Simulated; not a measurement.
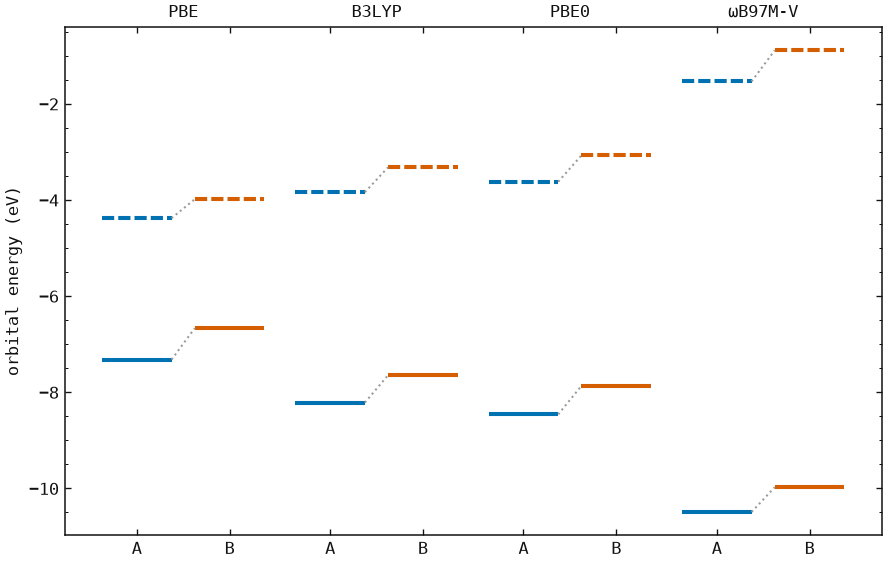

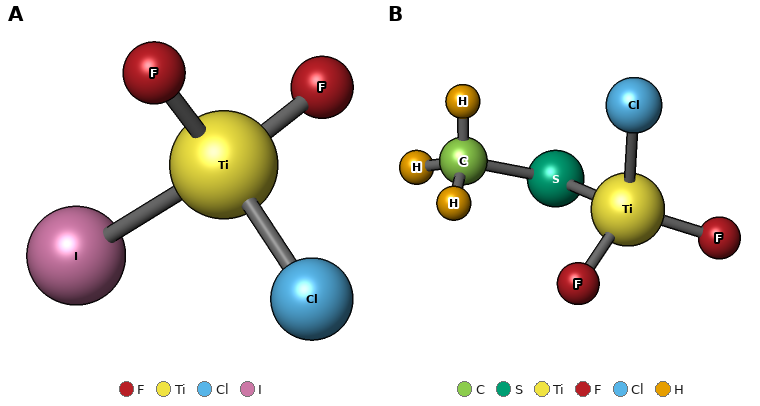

One change: A, TiIClF₂ (SMILES [F][Ti]([F])([Cl])[I]), becomes B, CH₃ClF₂STi (SMILES C[S][Ti]([F])([F])[Cl]). I on Ti is replaced by CH₃S (bound through S). HOMO (solid) and LUMO (dashed) computed in def2-TZVPP at PBE0-D4/def2-TZVP geometries, both minima by their frequencies, gas phase.

Question: What does the change do to HOMO and LUMO?

Answer: PBE: the HOMO rises by 0.65 eV, the LUMO rises by 0.39 eV, and the separation goes from 2.94 to 2.68 eV. B3LYP: the HOMO rises by 0.57 eV, the LUMO rises by 0.52 eV, and the separation goes from 4.38 to 4.32 eV. PBE0: the HOMO rises by 0.59 eV, the LUMO rises by 0.55 eV, and the separation goes from 4.84 to 4.79 eV. ωB97M-V: the HOMO rises by 0.52 eV, the LUMO rises by 0.65 eV, and the separation goes from 8.96 to 9.09 eV.

Question: Do the functionals agree on the effect?

Answer: They agree on the direction for both levels; the HOMO shift lies between 0.52 and 0.65 eV and the LUMO shift between 0.39 and 0.65 eV, while the separations themselves differ by up to 6.4 eV between functionals.

Caveats: core potentials past krypton; spin-orbit coupling is left out, and with I it can shift these values; one conformer of each flexible molecule.
